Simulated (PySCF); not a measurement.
**CSe (SMILES [C][Se]): BLYP/cc-pVTZ**

What is the vertical singlet–triplet gap of CSe at BLYP/cc-pVTZ? Input form: a Python script.

The calculation is run with PySCF 2.14.0.

4 further runs of the same task are left out: 4 set aside as unsound or not needed.

### Step 1. The structure to begin with

CSe has 2 atoms, charge 0, and is taken as a singlet. As SMILES, `[C][Se]`. The shape is that of a PBE0-D4/def2-TZVP optimisation.

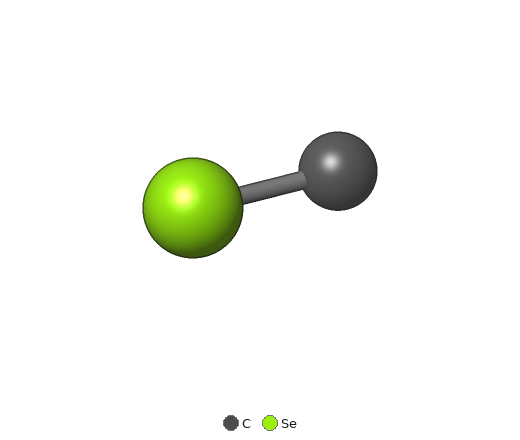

The structure, seen from a chosen angle (carbon dark grey, selenium green).

### Step 2. A single-point energy at BLYP/cc-pVTZ

start.xyz

```xyz
2

C      0.000000     0.000000    -0.008520
Se     0.000000     0.000000     1.662780
```

input.py

```python
# CSe
from pyscf import gto, dft

molecule = gto.Mole()
molecule.atom = 'start.xyz'
molecule.spin = 0
molecule.basis = 'cc-pvtz'
molecule.verbose = 3
molecule.max_memory = 1860
molecule.build()

myscf = dft.RKS(molecule, xc='blyp')
myscf.conv_tol = 1e-10
myscf.grids.level = 5
myscf.kernel()
if not myscf.converged:
    myscf = myscf.newton().run(myscf.mo_coeff, myscf.mo_occ)

etot = myscf.e_tot
print(f'total energy: {etot:.8f} hartree')
```

Launch:

```bash
$ OMP_NUM_THREADS=1 python input.py
```

What it wrote:

```text
converged SCF energy = -2439.65095145871
total energy: -2439.65095146 hartree
```

Wall time 5.7 s (1 thread of Arm Neoverse V2, shared host); peak memory 0.34 GiB.

### Step 3. The triplet at the same level

job.py

```python
from pyscf import gto, dft

mol = gto.M(
    atom=[
    ('C', (0.000000, 0.000000, -0.008520)),
    ('Se', (-0.000000, -0.000000, 1.662780)),
],
    verbose=3,
    spin=2,
    max_memory=1860,
    charge=0,
    basis='cc-pvtz',
)

calc0 = dft.UKS(mol)
calc0.xc = 'blyp'
calc0.grids.level = 5
calc0.conv_tol = 1e-10
calc0.kernel()
if not calc0.converged:
    calc0 = calc0.newton().run(calc0.mo_coeff, calc0.mo_occ)

energy = calc0.e_tot
print('E(%s) = %.9f' % ('BLYP', energy))
```

Launch:

```bash
$ OMP_NUM_THREADS=1 python job.py
```

What it wrote:

```text
WARN: HOMO -0.128045346223838 >= LUMO -0.280536887811954

WARN: HOMO -0.130076128095449 >= LUMO -0.222422027936386

WARN: HOMO -0.14987433193621 >= LUMO -0.256765465607203

WARN: HOMO -0.141879546349496 >= LUMO -0.23227708617128

WARN: HOMO -0.144053880147898 >= LUMO -0.230770317646005

WARN: HOMO -0.143704301811286 >= LUMO -0.229803199906142

WARN: HOMO -0.143507582398333 >= LUMO -0.229338204329981

WARN: HOMO -0.143723126929704 >= LUMO -0.229496982206984

WARN: HOMO -0.143675521740975 >= LUMO -0.229445488868841

WARN: HOMO -0.14366463740809 >= LUMO -0.229433056054696

WARN: HOMO -0.143665142767269 >= LUMO -0.229432687138141

WARN: HOMO -0.14366522029596 >= LUMO -0.229432752127701

converged SCF energy = -2439.54074385743  <S^2> = 2.0154426  2S+1 = 3.0102775
E(BLYP) = -2439.540743857
```

Wall time 9.6 s (1 thread of Arm Neoverse V2, shared host); peak memory 0.35 GiB.

### Step 4. Results

At BLYP/cc-pVTZ:

```
                                        quantity           value
                           singlet: total energy  -2439.65095 Eh
                          singlet: dipole moment          2.19 D
                            singlet: HOMO energy        -6.92 eV
                            singlet: LUMO energy        -3.28 eV
                          singlet: HOMO–LUMO gap         3.64 eV
                           triplet: total energy  -2439.54074 Eh
                          triplet: dipole moment          0.61 D
     triplet: HOMO energy (highest over α and β)        -3.91 eV
                                   triplet: ⟨S²⟩           2.015
vertical energy of the triplet above the singlet        2.999 eV
```

**Reading.** At this shape the triplet lies 3.00 eV (289 kJ/mol) above the singlet.
